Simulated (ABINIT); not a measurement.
# V3O: hubbard response calculation (part 1 of 3)

The run: hubbard response calculation of V3O (Pm-3m, 4 atoms in the cell). Method and program: Kohn-Sham DFT of a periodic cell, LDA, DFT+U, JTH PAW LDA v2.0, spin-polarised (ABINIT 10.8.3).

The structure was built on a prototype by a generator; it need not be a known phase.

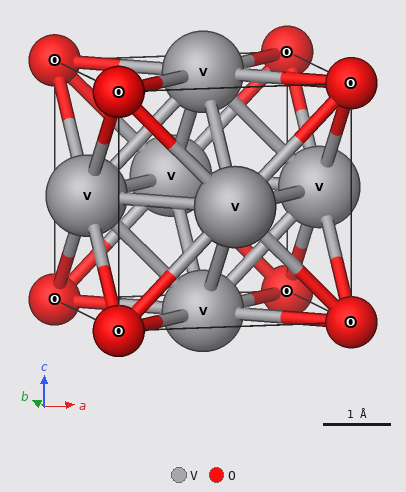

The structure (ball-and-stick view of the cell of the calculation, seen slightly off an axis). An atom can appear more than once, as a periodic image.

Input file
```
# Datasets
ndtset 2

# Pseudopotentials
pp_dirpath "./"
pseudos "V.LDA_PW-JTH.xml, O.LDA_PW-JTH.xml"

# Structure
structure "poscar:POSCAR"
natom 4

# Plane-wave basis
ecut 19.0
pawecutdg 38.0

# k points
kptopt 2
ngkpt 4 4 4
nshiftk 1
shiftk 0.0 0.0 0.0

# Exchange and correlation
ixc 7

# Bands and occupations
nband 29
occopt 3
tsmear 0.05 eV

# Spin
nsppol 2
spinat
     0.0000000000     0.0000000000     2.0000000000
     0.0000000000     0.0000000000    -2.0000000000
     0.0000000000     0.0000000000     2.0000000000
     0.0000000000     0.0000000000     0.0000000000
nsym 1

# DFT+U
usepawu 1
lpawu 2 -1
upawu 4.0 0.0 eV
jpawu 0.0 0.0 eV
dmatpuopt 3

# SCF cycle
nstep 120
diemac 5.0
tolvrs 1.0e-9

# Output
prteig 0
prtebands 0
prtden 0
prtwf 0

# Linear response
irdwfk 1
macro_uj 1
pawujat 1
pawujv1 -0.1 eV
pawujv2 0.1 eV
```

File POSCAR
```
V3O
1.0
    3.6079800000      0.0000000000      0.0000000000
    0.0000000000      3.6079800000      0.0000000000
    0.0000000000      0.0000000000      3.6079800000
V O
3 1
Direct
    0.5000000000      0.0000000000      0.5000000000  V
    0.0000000000      0.5000000000      0.5000000000  V
    0.5000000000      0.5000000000      0.0000000000  V
    0.0000000000      0.0000000000      0.0000000000  O
```

File gs.abi
```
# Pseudopotentials
pp_dirpath "./"
pseudos "V.LDA_PW-JTH.xml, O.LDA_PW-JTH.xml"

# Structure
structure "poscar:POSCAR"
natom 4

# Plane-wave basis
ecut 19.0
pawecutdg 38.0

# k points
kptopt 2
ngkpt 4 4 4
nshiftk 1
shiftk 0.0 0.0 0.0

# Exchange and correlation
ixc 7

# Bands and occupations
nband 29
occopt 3
tsmear 0.05 eV

# Spin
nsppol 2
spinat
     0.0000000000     0.0000000000     2.0000000000
     0.0000000000     0.0000000000    -2.0000000000
     0.0000000000     0.0000000000     2.0000000000
     0.0000000000     0.0000000000     0.0000000000
nsym 1

# DFT+U
usepawu 1
lpawu 2 -1
upawu 4.0 0.0 eV
jpawu 0.0 0.0 eV
dmatpuopt 3

# SCF cycle
nstep 120
diemac 5.0
tolvrs 1.0e-9

# Output
prteig 0
prtebands 0
prtden 0
```

Run on 1 thread of Arm Neoverse V2, 24 GiB of memory available, shared host.

Launch command:
```bash
abinit gs.abi > log 2>&1
ln -s gso_WFK runi_DS1_WFK
ln -s gso_WFK runi_DS2_WFK
abinit run.abi > log 2>&1
lruj runo_DS1_LRUJ.nc runo_DS2_LRUJ.nc > lruj.log 2>&1
```

Log
```
.Version 10.8.3 of ABINIT
 DATASET    1 : space group P1 (#  1); Bravais aP (primitive triclinic)
================================================================================
 Values of the parameters that define the memory need for DATASET  1.
     intxc =       0    ionmov =       0      iscf =      17    lmnmax =      18
     lnmax =       6     mgfft =      30  mpssoang =       3    mqgrid =    3001
     natom =       4  nloc_mem =       2    nspden =       2   nspinor =       1
    nsppol =       2      nsym =       1    n1xccc =       1    ntypat =       2
    occopt =       3   xclevel =       1
       mpw =        1269          nfft =       27000          nkpt =          36
 PAW method is used; the additional fine FFT grid is defined by:
   mgfftf=        40    nfftf =     64000
================================================================================
================================================================================

 DATASET    2 : space group P1 (#  1); Bravais aP (primitive triclinic)
================================================================================
 Values of the parameters that define the memory need for DATASET  2.
     intxc =       0    ionmov =       0      iscf =      17    lmnmax =      18
     lnmax =       6     mgfft =      30  mpssoang =       3    mqgrid =    3001
     natom =       4  nloc_mem =       2    nspden =       2   nspinor =       1
    nsppol =       2      nsym =       1    n1xccc =       1    ntypat =       2
    occopt =       3   xclevel =       1
       mpw =        1269          nfft =       27000          nkpt =          36
 PAW method is used; the additional fine FFT grid is defined by:
   mgfftf=        40    nfftf =     64000
================================================================================
================================================================================

--------------------------------------------------------------------------------
------------- Echo of variables that govern the present computation ------------
--------------------------------------------------------------------------------
 -outvars: echo values of preprocessed input variables --------
            acell      1.0000000000E+00  1.0000000000E+00  1.0000000000E+00 Bohr
              amu      5.09415000E+01  1.59994000E+01
         atvshift1      -0.00367   -0.00367   -0.00367   -0.00367   -0.00367
                        -0.00367   -0.00367   -0.00367   -0.00367   -0.00367
                         0.00000    0.00000    0.00000    0.00000    0.00000
                         0.00000    0.00000    0.00000    0.00000    0.00000
                         0.00000    0.00000    0.00000    0.00000    0.00000
                         0.00000    0.00000    0.00000    0.00000    0.00000
                         0.00000    0.00000    0.00000    0.00000    0.00000
                         0.00000    0.00000    0.00000    0.00000    0.00000
         atvshift2       0.00367    0.00367    0.00367    0.00367    0.00367
                         0.00367    0.00367    0.00367    0.00367    0.00367
                         0.00000    0.00000    0.00000    0.00000    0.00000
                         0.00000    0.00000    0.00000    0.00000    0.00000
                         0.00000    0.00000    0.00000    0.00000    0.00000
                         0.00000    0.00000    0.00000    0.00000    0.00000
                         0.00000    0.00000    0.00000    0.00000    0.00000
                         0.00000    0.00000    0.00000    0.00000    0.00000
           diemac      5.00000000E+00
           diemix      4.50000000E-01
        dmatpuopt           3
             ecut      1.90000000E+01 Hartree
           irdwfk           1
              ixc           7
           jdtset        1    2
           kptopt           2
         kptrlatt        4    0    0      0    4    0      0    0    4
          kptrlen      2.72723763E+01
            lpawu           2      -1
         macro_uj        1
            natom           4
            nband          29
        natvshift        5
           ndtset           2
            ngfft          30      30      30
          ngfftdg          40      40      40
             nkpt          36
           nspden           2
           nsppol           2
            nstep         120
             nsym           1
           ntypat           2
           occopt           3
        pawecutdg      3.80000000E+01 Hartree
           pawujv1    -3.6749322176E-03 Hartree
           pawujv2     3.6749322176E-03 Hartree
           prtden           0
        prtebands           0
           prteig           0
            prtwf           0
            rprim      6.8180940678E+00  0.0000000000E+00  0.0000000000E+00
                       0.0000000000E+00  6.8180940678E+00  0.0000000000E+00
                       0.0000000000E+00  0.0000000000E+00  6.8180940678E+00
          spgroup           1
           spinat      0.0000000000E+00  0.0000000000E+00  2.0000000000E+00
                       0.0000000000E+00  0.0000000000E+00 -2.0000000000E+00
                       0.0000000000E+00  0.0000000000E+00  2.0000000000E+00
                       0.0000000000E+00  0.0000000000E+00  0.0000000000E+00
           tolvrs      1.00000000E-09
           tsmear      1.83746611E-03 Hartree
            typat      1  1  1  2
            upawu      1.46997289E-01  0.00000000E+00 Hartree
          usepawu           1
           useylm           1
           xangst      1.8039900000E+00  0.0000000000E+00  1.8039900000E+00
                       0.0000000000E+00  1.8039900000E+00  1.8039900000E+00
                       1.8039900000E+00  1.8039900000E+00  0.0000000000E+00
                       0.0000000000E+00  0.0000000000E+00  0.0000000000E+00
            xcart      3.4090470339E+00  0.0000000000E+00  3.4090470339E+00
                       0.0000000000E+00  3.4090470339E+00  3.4090470339E+00
                       3.4090470339E+00  3.4090470339E+00  0.0000000000E+00
                       0.0000000000E+00  0.0000000000E+00  0.0000000000E+00
             xred      5.0000000000E-01  0.0000000000E+00  5.0000000000E-01
                       0.0000000000E+00  5.0000000000E-01  5.0000000000E-01
                       5.0000000000E-01  5.0000000000E-01  0.0000000000E+00
                       0.0000000000E+00  0.0000000000E+00  0.0000000000E+00
            znucl       23.00000    8.00000

================================================================================

 chkinp: Checking input parameters for consistency, jdtset=   1.

 chkinp: Checking input parameters for consistency, jdtset=   2.

================================================================================
== DATASET  1 ==================================================================

--- !DatasetInfo
iteration_state: {dtset: 1, }
dimensions: {natom: 4, nkpt: 36, mband: 29, nsppol: 2, nspinor: 1, nspden: 2, mpw: 1269, }
cutoff_energies: {ecut:  19.0, pawecutdg:  38.0, }
electrons: {nelect:   4.50000000E+01, charge:   0.00000000E+00, occopt:   3.00000000E+00, tsmear:   1.83746611E-03, }
meta: {optdriver: 0, ionmov: 0, optcell: 0, iscf: 17, paral_kgb: 0, }
...

 Exchange-correlation functional for the present dataset will be:
  LDA: Perdew-Wang 92 LSD fit to Ceperley-Alder data - ixc=7
  J.P.Perdew and Y.Wang, PRB 45, 13244 (1992)

 Real(R)+Recip(G) space primitive vectors, cartesian coordinates (Bohr,Bohr^-1):
 R(1)=  6.8180941  0.0000000  0.0000000  G(1)=  0.1466686  0.0000000  0.0000000
 R(2)=  0.0000000  6.8180941  0.0000000  G(2)=  0.0000000  0.1466686  0.0000000
 R(3)=  0.0000000  0.0000000  6.8180941  G(3)=  0.0000000  0.0000000  0.1466686
 Unit cell volume ucvol=  3.1694869E+02 bohr^3
 Angles (23,13,12)=  9.00000000E+01  9.00000000E+01  9.00000000E+01 degrees

 Coarse grid specifications (used for wave-functions):

 getcut: wavevector=  0.0000  0.0000  0.0000  ngfft=  30  30  30
         ecut(hartree)=     19.000   => boxcut(ratio)=   2.24242

 getcut : COMMENT -
  Note that boxcut > 2.2 ; recall that boxcut=Gcut(box)/Gcut(sphere) = 2
  is sufficient for exact treatment of convolution.
  Such a large boxcut is a waste : you could raise ecut
  e.g. ecut=   23.885057 Hartrees makes boxcut=2

 Fine grid specifications (used for densities):

 getcut: wavevector=  0.0000  0.0000  0.0000  ngfft=  40  40  40
         ecut(hartree)=     38.000   => boxcut(ratio)=   2.11417

--- Pseudopotential description ------------------------------------------------
- pspini: atom type   1  psp file is ./V.LDA_PW-JTH.xml
 Pseudopotential format is: paw10
 basis_size (lnmax)=  6 (lmn_size= 18), orbitals=   0   0   1   1   2   2
 Spheres core radius: rc_sph= 2.21062609
 Shapefunction is BESSEL type: shapef(r,l)=aa(1,l)*jl(q(1,l)*r)+aa(2,l)*jl(q(2,l)*r)
 Radius for shape functions =  2.01138968
 Compensation charge density is not taken into account in XC energy/potential

- pspini: atom type   2  psp file is ./O.LDA_PW-JTH.xml
 Pseudopotential format is: paw10
 basis_size (lnmax)=  4 (lmn_size=  8), orbitals=   0   0   1   1
 Spheres core radius: rc_sph= 1.41465230
 Shapefunction is SIN type: shapef(r)=[sin(pi*r/rshp)/(pi*r/rshp)]**2
 Radius for shape functions =  1.20231231
 Compensation charge density is not taken into account in XC energy/potential

   3.13456226E+03                                ecore*ucvol(ha*bohr**3)
--------------------------------------------------------------------------------

-inwffil : will read wavefunctions from disk file runi_DS1_WFK

 ******************************************
 DFT+U Method used: FLL
 ******************************************

================================================================================

--- !BeginCycle
iteration_state: {dtset: 1, }
solver: {iscf: 17, nstep: 120, nline: 4, wfoptalg: 10, }
tolerances: {tolvrs: 1.00E-09, }
...

     iter   Etot(hartree)      deltaE(h)  residm     nres2   difmagsph maxmagsph
 ETOT  1  -232.15834828386    -2.322E+02 8.432E-05 4.540E-02 1.833E+00 1.833E+00
 ETOT  2  -232.15843397753    -8.569E-05 2.737E-04 1.089E-01 2.751E-02 1.848E+00
 ETOT  3  -232.15827165077     1.623E-04 1.126E-04 3.700E-04 1.419E-02 1.836E+00
 ETOT  4  -232.15828162593    -9.975E-06 2.123E-04 1.990E-04 2.015E-03 1.838E+00
 ETOT  5  -232.15828139373     2.322E-07 1.557E-04 5.482E-05 2.915E-04 1.838E+00
 ETOT  6  -232.15828136867     2.506E-08 3.492E-04 3.256E-05 2.409E-04 1.838E+00
 ETOT  7  -232.15828136445     4.215E-09 2.069E-04 8.865E-06 3.293E-04 1.839E+00
 ETOT  8  -232.15828138611    -2.166E-08 4.227E-04 8.246E-06 1.960E-04 1.839E+00
 ETOT  9  -232.15828139396    -7.852E-09 1.920E-04 1.130E-06 2.716E-04 1.839E+00
 ETOT 10  -232.15828140148    -7.512E-09 3.540E-04 3.372E-07 2.912E-04 1.839E+00
 ETOT 11  -232.15828140318    -1.705E-09 1.195E-04 8.799E-08 6.984E-05 1.839E+00
 ETOT 12  -232.15828140348    -2.993E-10 2.228E-04 1.922E-08 3.509E-05 1.839E+00
 ETOT 13  -232.15828140365    -1.749E-10 5.765E-05 2.330E-08 2.924E-05 1.839E+00
 ETOT 14  -232.15828140369    -3.803E-11 1.187E-04 9.964E-10 2.071E-05 1.839E+00

 At SCF step   14       nres2   =  9.96E-10 < tolvrs=  1.00E-09 =>converged.

 Cartesian components of stress tensor (hartree/bohr^3)
  sigma(1 1)= -2.03600023E-04  sigma(3 2)=  6.62141392E-11
  sigma(2 2)= -5.39379762E-04  sigma(3 1)= -4.07559543E-11
  sigma(3 3)= -5.45064791E-04  sigma(2 1)= -3.84462015E-12
```

Timing: the ABINIT run behind this (4 atoms in its input) took 5.2 min (wall time) on one thread of Arm Neoverse V2. The machine was shared with other jobs, which can slow a run.
